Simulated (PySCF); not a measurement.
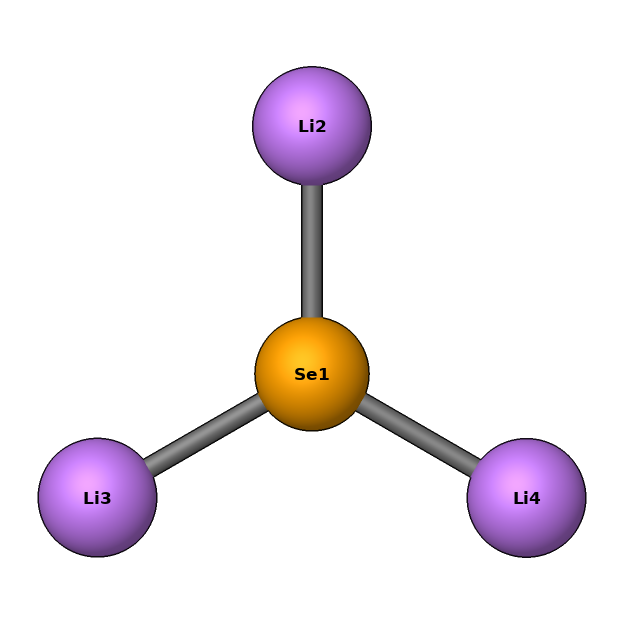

The questions are on atomic polar tensor charges. State: charge +1, singlet. Computed geometry: PBE0/def2-TZVP optimisation. Level of theory: RKS-based PBE0, Se def2-TZVP, Li def2-TZVP; non-relativistic; density fitting (PySCF 2.14.0).

List the atomic polar tensor charges.

```
atom  value (e)
 Se1      −1.20
 Li2       0.73
 Li3       0.73
 Li4       0.73
```

The PySCF run behind this (4 atoms in its input) took 21 s on 2 threads of Arm Neoverse N1. The host was shared with other jobs.
